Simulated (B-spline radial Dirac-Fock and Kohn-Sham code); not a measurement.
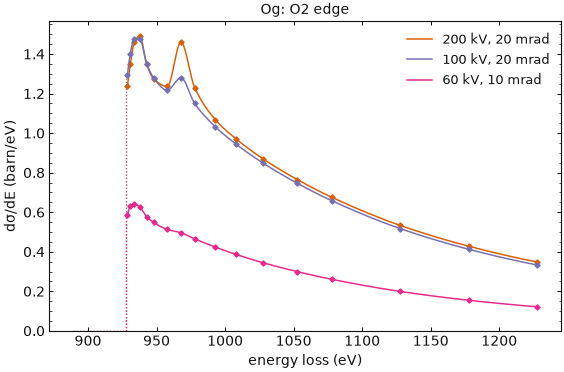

Fig. 1. Energy-differential cross section of an inner-shell edge in electron energy loss, for the beam voltage and collection angle in the key. Species: neutral Og, O2 (5p1/2) edge at 927.8 eV (a computed orbital energy). Method: the first Born approximation on oscillator strengths in a Dirac–Hartree–Slater potential with a Latter tail, continuum alone (no white lines or fine structure) (computed with a radial B-spline solver).

Describe what the figure shows.

The spectrum shows a delayed maximum about 10 eV above the edge: 1.2 b/eV just above threshold, 1.5 b/eV at most and 0.35 b/eV 300 eV higher, for 200 kV, 20 mrad. Integrated over the first 100 eV that is 118 b. For 100 kV, 20 mrad the peak is 1.5 b/eV. For 60 kV, 10 mrad the peak is 0.64 b/eV.
